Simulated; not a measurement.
# Honeycomb GeSe monolayer in a perpendicular field, part 3 of 4

Wanted: the out-of-plane response of the honeycomb GeSe monolayer. A positive field points along +c.

Plane-wave DFT, r2SCAN-D4, built-in PAW (the session's first sound run).

So far, equivalent conductor thickness p/(ε₀AE) (Å): step 8 (response, atoms held) 3.92.

### 9. Same geometry, cutoff 420 eV, functional LDA

This step: plane-wave DFT, LDA, built-in PAW.

The geometry is kept and the functional is LDA; other changes against the main runs: SCF threshold 1.0e-10 → 1.0e-09 eV, cutoff 500 → 420, k-mesh 18×18×1 → 6×6×1 and no dispersion term, which doesn't act on the electrons.

File input.yaml:

```yaml
crystal:
  lattice:
    - [3.6201391546, 0.0, 0.0]
    - [-1.8100695773, 3.1351324732, 0.0]
    - [0.0, 0.0, 19.4287189723]
  atoms:
    - { symbol: Se, position: [0.6666666667, 0.3333333333, 0.4632317763] }
    - { symbol: Ge, position: [0.3333333333, 0.6666666667, 0.5367682237] }
kpoints:
  mp_grid: { grid: [6, 6, 1] }
hamiltonian:
  xc: lda
scf:
  occupations: { method: fermi_dirac, width: 0.05 }
  convergence: { dr2_threshold: 1.0e-09 }
efield:
  axis: 3
  dipole_correction: true
  ramp_position: 0.9434
  ramp_width: 0.1132
  amplitude: 0.1
output:
  write_potential: true
  write_density: true
  volumetric_format: npy
```

Launch:

```
$ dft run input.yaml --threads 4 --pin off --max-ram 6144MiB --backend cpu --events-out ev --progress --plain --runs-dir out
```

Numbers of over 12 decimals in the logs are rounded to 6 here.

What it wrote:

```text
[...]
Crystal: 2 atoms, lattice volume = 220.508 Å³
Basis set: ecut = 420 eV, 4265 PW (Γ)
Bands: 19, of which v1, the nominal top of the filled ones, is band 15 counted from 1 (14 counted from 0)
Symmetry: 6 space group operations
[...]
k-points: 7 of 36 (time reversal used)
[...]
SCF iter  10: F=-9599.065296 eV  HF=-9599.065296 eV  |F-HF|=1.00e-10  |Δ(HF+E_count)|=   1.62e-9  Δρ=1.36e-7  dr2=3.37e-11  ethr=3.33e-12  p=0.050 e·Å  D=4.07e-2 V/Å  ΔV_dip=-0.79 eV  dr2_dipole=1.67e-12  V_vac-E_F(+/−)=5.34/4.48 eV  ⟨swp⟩=3.0  Hψ=431  notcnv=0
SCF 1 converged in 10 iterations: F = -9599.065296 eV  dr2 = 3.37e-11
[...]
SCF converged after 10 iterations
Free energy (F): -9599.065296 eV
[...]
Internal energy: -9599.065296 eV  (E = F + TS)
E sigma→0 (E₀):  -9599.065296 eV
Fermi energy:    -2.109522 eV
Dipole field:    D = 0.040723 V/Å  (p = 0.049625 e·Å, saw-weighted, corrected)
Work function:   not extracted (applied field tilts the vacuum); planar V_es + V_field profile in the machine report
[...]
--- Band table (eV; the first three rows and the last of 7) ---
  k-point 0: bands = [... 11 lower, -9.6442, -3.5075, -3.2724, -3.2724, -0.7105, 1.4600, 1.4600, 2.3104]
  k-point 1: bands = [... 11 lower, -9.5813, -5.1159, -3.7562, -3.2915, -0.2235, 1.3280, 1.8580, 2.7421]
  k-point 2: bands = [... 11 lower, -9.9845, -6.3819, -4.4787, -3.5182, -1.0029, 1.1911, 2.0546, 3.7292]
  k-point 6: bands = [... 11 lower, -10.5652, -7.0413, -5.3216, -4.1276, -0.7349, 1.4087, 2.1595, 5.3221]
```

The job ended after 1.2 s (4 threads of Arm Neoverse V1, shared host; peak memory 0.41 GiB; 4.2 s of CPU time).

This step gave:

- dipole along the normal: 0.04963 e·Å

The dipole is 0.0496 e·Å.

### 10. Same geometry, cutoff 420 eV, functional LDA (run 2)

The same run in the opposite field.

Edit input.yaml of step 9 so:

```diff
@@ -20,3 +20,3 @@
   ramp_width: 0.1132
-  amplitude: 0.1
+  amplitude: -0.1
 output:
```

What it wrote:

```text
[...]
Crystal: 2 atoms, lattice volume = 220.508 Å³
Basis set: ecut = 420 eV, 4265 PW (Γ)
Bands: 19, of which v1, the nominal top of the filled ones, is band 15 counted from 1 (14 counted from 0)
Symmetry: 6 space group operations
[...]
k-points: 7 of 36 (time reversal used)
[...]
--- Band table (eV; the first three rows and the last of 7) ---
  k-point 0: bands = [... 11 lower, -9.6618, -3.5225, -3.2850, -3.2850, -0.7461, 1.4417, 1.4417, 2.0302]
  k-point 1: bands = [... 11 lower, -9.5992, -5.1245, -3.7690, -3.3138, -0.2532, 1.2956, 1.8390, 2.5138]
  k-point 2: bands = [... 11 lower, -10.0019, -6.3921, -4.4917, -3.5362, -1.0256, 1.1614, 2.0351, 3.5090]
  k-point 6: bands = [... 11 lower, -10.5821, -7.0542, -5.3264, -4.1511, -0.7563, 1.3792, 2.1309, 5.3015]
[key lines of the parts left out:]
SCF converged after 10 iterations
Free energy (F): -9599.060357 eV
Fermi energy:    -2.131070 eV
Dipole field:    D = -0.000222 V/Å  (p = -0.000270 e·Å, saw-weighted, corrected)
```

Wall time 1.2 s (4 threads); peak memory 0.41 GiB; 4.2 s of CPU time.

The dipole is -2.7e-4 e·Å.

### 11. Response at this level

This step: plane-wave DFT, LDA, built-in PAW; response to a field along the normal, atoms held.

The two signs of the field give the slope at this level.

This step gave:

```
equivalent conductor thickness p/(ε₀AE) : 3.978 Å
```

The induced dipole is that of a conductor 3.98 Å thick.

### 12. Same geometry, cutoff 420 eV, functional PBE

This step: plane-wave DFT, PBE, built-in PAW.

The geometry is kept and the functional is PBE; other changes against the main runs: SCF threshold 1.0e-10 → 1.0e-09 eV, cutoff 500 → 420, k-mesh 18×18×1 → 6×6×1 and no dispersion term, which doesn't act on the electrons.

Edit input.yaml of step 10 so:

```diff
@@ -11,3 +11,3 @@
 hamiltonian:
-  xc: lda
+  xc: pbe
 scf:
@@ -20,3 +20,3 @@
   ramp_width: 0.1132
-  amplitude: -0.1
+  amplitude: 0.1
 output:
```

What it wrote:

```text
[...]
Crystal: 2 atoms, lattice volume = 220.508 Å³
Basis set: ecut = 420 eV, 4265 PW (Γ)
Bands: 19, of which v1, the nominal top of the filled ones, is band 15 counted from 1 (14 counted from 0)
Symmetry: 6 space group operations
[...]
k-points: 7 of 36 (time reversal used)
[...]
--- Band table (eV; the first three rows and the last of 7) ---
  k-point 0: bands = [... 11 lower, -9.3326, -3.2496, -3.0524, -3.0524, -0.3264, 1.7512, 1.7512, 2.3329]
  k-point 1: bands = [... 11 lower, -9.2667, -4.8682, -3.5334, -3.0451, 0.1119, 1.6457, 2.1519, 2.7792]
  k-point 2: bands = [... 11 lower, -9.6733, -6.1336, -4.2536, -3.2719, -0.6649, 1.5068, 2.3491, 3.8171]
  k-point 6: bands = [... 11 lower, -10.2603, -6.7894, -5.0950, -3.8670, -0.4156, 1.7338, 2.4624, 5.6391]
[key lines of the parts left out:]
SCF converged after 10 iterations
Free energy (F): -9764.420736 eV
Fermi energy:    -1.821277 eV
Dipole field:    D = 0.038979 V/Å  (p = 0.047500 e·Å, saw-weighted, corrected)
```

Elapsed: 1.2 s, on 4 threads; peak memory 0.42 GiB.

The dipole is 0.0475 e·Å.

### 13. Same geometry, cutoff 420 eV, functional PBE (run 2)

The same run in the opposite field.

Edit input.yaml of step 12 so:

```diff
@@ -20,3 +20,3 @@
   ramp_width: 0.1132
-  amplitude: 0.1
+  amplitude: -0.1
 output:
```

What it wrote:

```text
[...]
Crystal: 2 atoms, lattice volume = 220.508 Å³
Basis set: ecut = 420 eV, 4265 PW (Γ)
Bands: 19, of which v1, the nominal top of the filled ones, is band 15 counted from 1 (14 counted from 0)
Symmetry: 6 space group operations
[...]
k-points: 7 of 36 (time reversal used)
[...]
--- Band table (eV; the first three rows and the last of 7) ---
  k-point 0: bands = [... 11 lower, -9.3508, -3.2660, -3.0655, -3.0655, -0.3634, 1.7323, 1.7323, 2.0714]
  k-point 1: bands = [... 11 lower, -9.2852, -4.8774, -3.5467, -3.0683, 0.0810, 1.6069, 2.1323, 2.5718]
  k-point 2: bands = [... 11 lower, -9.6913, -6.1444, -4.2672, -3.2909, -0.6885, 1.4758, 2.3290, 3.6021]
  k-point 6: bands = [... 11 lower, -10.2778, -6.8029, -5.1001, -3.8916, -0.4380, 1.7039, 2.4322, 5.6145]
[key lines of the parts left out:]
SCF converged after 10 iterations
Free energy (F): -9764.416233 eV
Fermi energy:    -1.843872 eV
Dipole field:    D = -0.002037 V/Å  (p = -0.002482 e·Å, saw-weighted, corrected)
```

Wall time 1.2 s (4 threads); peak memory 0.42 GiB.

The dipole is -0.00248 e·Å.

### 14. Response at this level

This step: plane-wave DFT, PBE, built-in PAW; response to a field along the normal, atoms held.

The induced dipole is that of a conductor 3.98 Å thick.

### 15. Same geometry, cutoff 500 eV, functional r2SCAN

This step: plane-wave DFT, r2SCAN, built-in PAW.

The geometry is kept and the functional is r2SCAN; other changes against the main runs: SCF threshold 1.0e-10 → 1.0e-09 eV, k-mesh 18×18×1 → 6×6×1 and no dispersion term, which doesn't act on the electrons.

Edit input.yaml of step 13 so:

```diff
@@ -11,3 +11,3 @@
 hamiltonian:
-  xc: pbe
+  xc: r2scan
 scf:
@@ -20,3 +20,3 @@
   ramp_width: 0.1132
-  amplitude: -0.1
+  amplitude: 0.1
 output:
```

What it wrote:

```text
[...]
Crystal: 2 atoms, lattice volume = 220.508 Å³
Basis set: ecut = 500 eV, 5687 PW (Γ), exchange–correlation on 108×108×576 points (64 copies of the dense FFT grid, shifted against one another)
Bands: 19, of which v1, the nominal top of the filled ones, is band 15 counted from 1 (14 counted from 0)
Symmetry: 6 space group operations
[...]
--- Band table (eV; the first three rows and the last of 7) ---
  k-point 0: bands = [... 11 lower, -9.7783, -3.5070, -3.3831, -3.3831, -0.1128, 1.7573, 1.7573, 2.6392]
  k-point 1: bands = [... 11 lower, -9.7031, -5.2115, -3.8785, -3.3121, 0.1913, 1.8477, 2.1715, 3.0742]
  k-point 2: bands = [... 11 lower, -10.1306, -6.5275, -4.6254, -3.5528, -0.6135, 1.6470, 2.3852, 4.2126]
  k-point 6: bands = [... 11 lower, -10.7618, -7.1959, -5.4699, -4.1621, -0.4123, 1.8583, 2.5833, 6.0794]
[key lines of the parts left out:]
SCF converged after 9 iterations
Free energy (F): -9781.310528 eV
Fermi energy:    -1.935328 eV
Dipole field:    D = 0.037548 V/Å  (p = 0.045756 e·Å, saw-weighted, corrected)
```

The job ended after 3.3 s (4 threads; peak memory 0.76 GiB).

The dipole is 0.0458 e·Å.

### 16. Same geometry, cutoff 500 eV, functional r2SCAN (run 2)

The same run in the opposite field.

Edit input.yaml of step 15 so:

```diff
@@ -20,3 +20,3 @@
   ramp_width: 0.1132
-  amplitude: 0.1
+  amplitude: -0.1
 output:
```

What it wrote:

```text
[...]
Crystal: 2 atoms, lattice volume = 220.508 Å³
Basis set: ecut = 500 eV, 5687 PW (Γ), exchange–correlation on 108×108×576 points (64 copies of the dense FFT grid, shifted against one another)
Bands: 19, of which v1, the nominal top of the filled ones, is band 15 counted from 1 (14 counted from 0)
Symmetry: 6 space group operations
[...]
--- Band table (eV; the first three rows and the last of 7) ---
  k-point 0: bands = [... 11 lower, -9.7965, -3.5243, -3.3952, -3.3952, -0.1500, 1.7381, 1.7381, 2.3885]
  k-point 1: bands = [... 11 lower, -9.7217, -5.2200, -3.8909, -3.3357, 0.1614, 1.8106, 2.1517, 2.8598]
  k-point 2: bands = [... 11 lower, -10.1487, -6.5375, -4.6382, -3.5723, -0.6375, 1.6166, 2.3649, 3.9845]
  k-point 6: bands = [... 11 lower, -10.7796, -7.2089, -5.4738, -4.1877, -0.4349, 1.8275, 2.5530, 6.0625]
[key lines of the parts left out:]
SCF converged after 9 iterations
Free energy (F): -9781.306287 eV
Fermi energy:    -1.958583 eV
Dipole field:    D = -0.002777 V/Å  (p = -0.003384 e·Å, saw-weighted, corrected)
```

It took 3.3 s on 4 threads; peak memory 0.76 GiB; 12 s of CPU time.

The dipole is -0.00338 e·Å.

### 17. Response at this level

This step: plane-wave DFT, r2SCAN, built-in PAW; response to a field along the normal, atoms held.

The induced dipole is that of a conductor 3.92 Å thick.

### 18. Same geometry, cutoff 420 eV, functional HSE06

This step: plane-wave DFT, HSE06, built-in PAW.

The geometry is kept and the functional is HSE06; other changes against the main runs: SCF threshold 1.0e-10 → 1.0e-09 eV, cutoff 500 → 420, k-mesh 18×18×1 → 6×6×1 and no dispersion term, which doesn't act on the electrons.

Edit input.yaml of step 16 so:

```diff
@@ -11,3 +11,3 @@
 hamiltonian:
-  xc: r2scan
+  xc: hse06
 scf:
@@ -20,3 +20,3 @@
   ramp_width: 0.1132
-  amplitude: -0.1
+  amplitude: 0.1
 output:
```

What it wrote:

```text
[...]
Crystal: 2 atoms, lattice volume = 220.508 Å³
Basis set: ecut = 420 eV, 4265 PW (Γ)
Bands: 19, of which v1, the nominal top of the filled ones, is band 15 counted from 1 (14 counted from 0)
Symmetry: 6 space group operations
[...]
k-points: 7 of 36 (time reversal used)
[...]
k-point 0: bands = [... 11 lower, -10.4312, -3.7729, -3.6010, -3.6010, 0.0078, 2.1737]
  k-point 1: bands = [... 11 lower, -10.3393, -5.5498, -4.1219, -3.5593, 0.4090, 2.0083]
  k-point 2: bands = [... 11 lower, -10.7752, -6.9732, -4.9138, -3.8004, -0.4625, 1.8441]
  k-point 6: bands = [... 11 lower, -11.4381, -7.6800, -5.8467, -4.4393, -0.2235, 2.1054]
  guard bands above this table: 2 of the run's 19 bands. The solve was not asked for them (output.publish_guard_bands: true or output.eigenvalues: true publishes all)
[key lines of the parts left out:]
Free energy (F): -9766.674560 eV
Fermi energy:    -1.979317 eV
Dipole field:    D = 0.040977 V/Å  (p = 0.049935 e·Å, saw-weighted, corrected)
```

The job ended after 19 s (4 threads; peak memory 2.4 GiB).

A gap read on the k-mesh alone can miss the band edges.

The dipole is 0.0499 e·Å.

### 19. Same geometry, cutoff 420 eV, functional HSE06 (run 2)

The same run in the opposite field.

Edit input.yaml of step 18 so:

```diff
@@ -20,3 +20,3 @@
   ramp_width: 0.1132
-  amplitude: 0.1
+  amplitude: -0.1
 output:
```

What it wrote:

```text
[...]
Crystal: 2 atoms, lattice volume = 220.508 Å³
Basis set: ecut = 420 eV, 4265 PW (Γ)
Bands: 19, of which v1, the nominal top of the filled ones, is band 15 counted from 1 (14 counted from 0)
Symmetry: 6 space group operations
[...]
k-points: 7 of 36 (time reversal used)
[...]
--- Band table (eV; the first three rows and the last of 7) ---
  k-point 0: bands = [... 11 lower, -10.4503, -3.7916, -3.6138, -3.6138, -0.0332, 2.1339]
  k-point 1: bands = [... 11 lower, -10.3586, -5.5587, -4.1350, -3.5845, 0.3747, 1.9456]
  k-point 2: bands = [... 11 lower, -10.7938, -6.9839, -4.9273, -3.8209, -0.4878, 1.8095]
  k-point 6: bands = [... 11 lower, -11.4562, -7.6937, -5.8514, -4.4656, -0.2478, 2.0719]
[...]
[key lines of the parts left out:]
Free energy (F): -9766.669511 eV
Fermi energy:    -2.003833 eV
Dipole field:    D = 0.000433 V/Å  (p = 0.000527 e·Å, saw-weighted, corrected)
```

Wall time 19 s (4 threads); peak memory 2.4 GiB; 68 s of CPU time.

The dipole is 5.3e-4 e·Å.

### 20. The series together

Times are for 4 threads of Arm Neoverse V1, shared host. Results by setting:

| no. | functional | field | dipole along the normal (e·Å) | time | memory (GiB) |
| --- | --- | --- | --- | --- | --- |
| 1 | lda | 0.1 V/Å | 0.04963 | 1.2 s | 0.41 |
| 2 | lda | -0.1 V/Å | -2.70e-4 | 1.2 s | 0.41 |
| 3 | pbe | 0.1 V/Å | 0.04750 | 1.2 s | 0.42 |
| 4 | pbe | -0.1 V/Å | -0.002482 | 1.2 s | 0.42 |
| 5 | r2scan | 0.1 V/Å | 0.04576 | 3.3 s | 0.76 |
| 6 | r2scan | -0.1 V/Å | -0.003384 | 3.3 s | 0.76 |
| 7 | hse06 | 0.1 V/Å | 0.04993 | 19 s | 2.4 |
| 8 | hse06 | -0.1 V/Å | 5.27e-4 | 19 s | 2.4 |

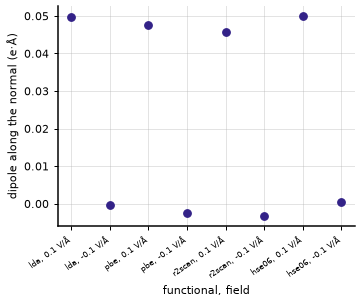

The series as plots.

### 21. Response at this level

This step: plane-wave DFT, HSE06, built-in PAW; response to a field along the normal, atoms held.

The induced dipole is that of a conductor 3.94 Å thick.

### 22. The same run with other settings: basis.ecutwfc = "800 eV" and hamiltonian.xc = "rpbe"

This step: plane-wave DFT, r2SCAN-D4, built-in PAW, but for the change named below.

A run with a changed input: it repeats the earlier run at 0.1 V/Å with basis.ecutwfc to 800 eV and hamiltonian.xc from r2scan to rpbe.

input.yaml, the sections that differ from step 19:

```yaml
kpoints:
  mp_grid: { grid: [18, 18, 1] }
  band_path:
    path: [[0, 0, 0], [0.5, 0, 0], [0.33333333, 0.33333333, 0], [0, 0, 0]]
    npoints: 16
hamiltonian:
  xc: rpbe
  dispersion: d4
scf:
  occupations: { method: fermi_dirac, width: 0.05 }
  convergence: { dr2_threshold: 1.0e-10 }
efield:
  axis: 3
  dipole_correction: true
  ramp_position: 0.9434
  ramp_width: 0.1132
  amplitude: 0.1
basis:
  ecutwfc: "800 eV"
# crystal, output: as in step 19
```

What it wrote:

```text
[...]
Crystal: 2 atoms, lattice volume = 220.508 Å³
Basis set: ecut = 800 eV, 11387 PW (Γ)
Bands: 19, of which v1, the nominal top of the filled ones, is band 15 counted from 1 (14 counted from 0)
Symmetry: 6 space group operations
[...]
k-points: 37 of 324 (time reversal used)
[...]
SCF iter  12: F=-9777.308120 eV  HF=-9777.308120 eV  |F-HF|=7.28e-12  |Δ(HF+E_count)|=  1.04e-10  Δρ=5.49e-8  dr2=1.10e-11  ethr=1.00e-12  p=0.046 e·Å  D=3.80e-2 V/Å  ΔV_dip=-0.74 eV  dr2_dipole=1.51e-12  V_vac-E_F(+/−)=4.94/4.02 eV  ⟨swp⟩=2.0  Hψ=1406  notcnv=0
SCF 1 converged in 12 iterations: F = -9777.308120 eV  dr2 = 1.10e-11
[...]
SCF converged after 12 iterations
Free energy (F): -9777.308120 eV
[...]
Internal energy: -9777.308120 eV  (E = F + TS)
E sigma→0 (E₀):  -9777.308120 eV
Fermi energy:    -1.666976 eV
Dipole field:    D = 0.038032 V/Å  (p = 0.046346 e·Å, saw-weighted, corrected)
Work function:   not extracted (applied field tilts the vacuum); planar V_es + V_field profile in the machine report
[...]
--- Band table (eV; the first three rows and the last of 37) ---
  k-point 0: bands = [... 11 lower, -9.2096, -3.1504, -2.9867, -2.9867, -0.1691, 1.8522, 1.8522, 2.2655]
  k-point 1: bands = [... 11 lower, -9.1974, -3.3820, -3.0513, -3.0461, 0.0692, 1.7123, 1.9154, 2.3402]
  k-point 2: bands = [... 11 lower, -9.1678, -4.0434, -3.2254, -3.0110, 0.3904, 1.5523, 2.0733, 2.5116]
  k-point 36: bands = [... 11 lower, -10.1444, -6.6958, -5.0195, -3.7737, -0.2740, 1.8716, 2.5756, 5.7612]
```

The job ended after 18 s (4 threads; peak memory 1 GiB; 68 s of CPU time).

This step gave:

| Quantity | Value |
| --- | --- |
| gap on the k-mesh | 2.376 eV |
| dipole along the normal | 0.04635 e·Å |
| gap along the path | 2.371 eV |
| smallest direct gap along the path | 2.580 eV |
| gap, the smaller of path and mesh | 2.371 eV |

[end of part 3 of 4]

[Logs are printed without paths, hosts, clocks, repeated set-up lines and the standing remarks that a program may print on its own settings, such as how far it seeks lower states.]

[Hosts, paths, dates, database ids (printed as entryN), source tags and the programs' standing remarks are cut or masked in the printed files.]

[Maps of the electrostatic potential energy from the program leave out the sawtooth potential of an applied field or a dipole correction, so their vacuum need not be flat; planar profiles and work functions include it.]
